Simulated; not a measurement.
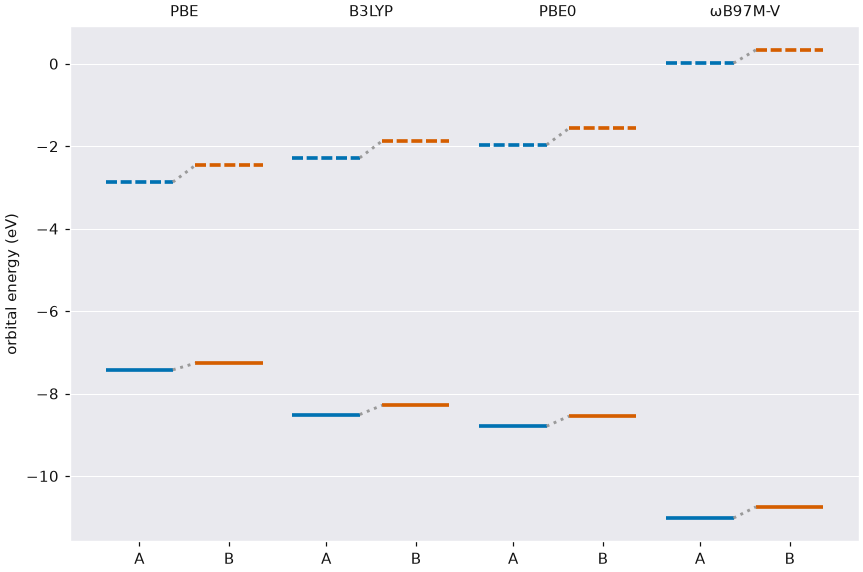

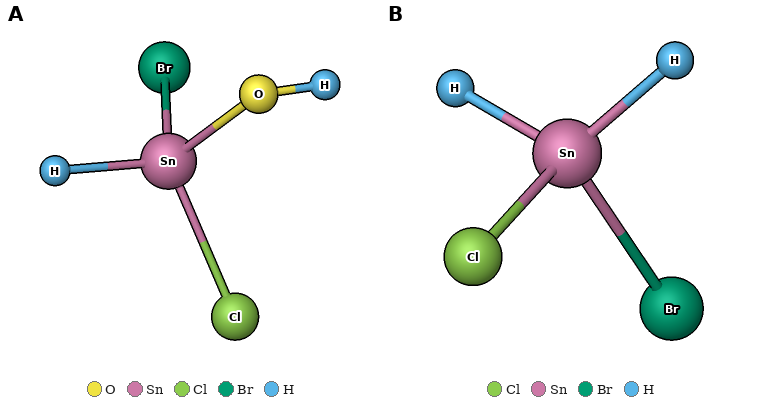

One change: A, SnH₂OBrCl (SMILES [OH][Sn@H]([Cl])[Br]), becomes B, SnH₂BrCl (SMILES [Cl][SnH2][Br]). OH on Sn is replaced by H. HOMO (solid) and LUMO (dashed) computed in def2-TZVPP at PBE0-D4/def2-TZVP geometries, both minima by their frequencies, gas phase. Empty levels above zero depend strongly on the basis.

Question: What does the change do to HOMO and LUMO?

Answer: PBE: the HOMO rises by 0.16 eV, the LUMO rises by 0.41 eV, and the separation goes from 4.55 to 4.80 eV. B3LYP: the HOMO rises by 0.22 eV, the LUMO rises by 0.41 eV, and the separation goes from 6.23 to 6.41 eV. PBE0: the HOMO rises by 0.24 eV, the LUMO rises by 0.40 eV, and the separation goes from 6.83 to 6.98 eV. ωB97M-V: the HOMO rises by 0.27 eV, the LUMO rises by 0.32 eV, and the separation goes from 11.03 to 11.08 eV.

Question: Do the functionals agree on the effect?

Answer: They agree on the direction for both levels; the HOMO shift lies between 0.16 and 0.27 eV and the LUMO shift between 0.32 and 0.41 eV, while the separations themselves differ by up to 6.5 eV between functionals.

Note: core potentials past krypton; spin-orbit coupling is left out, and with Sn it can shift these values.
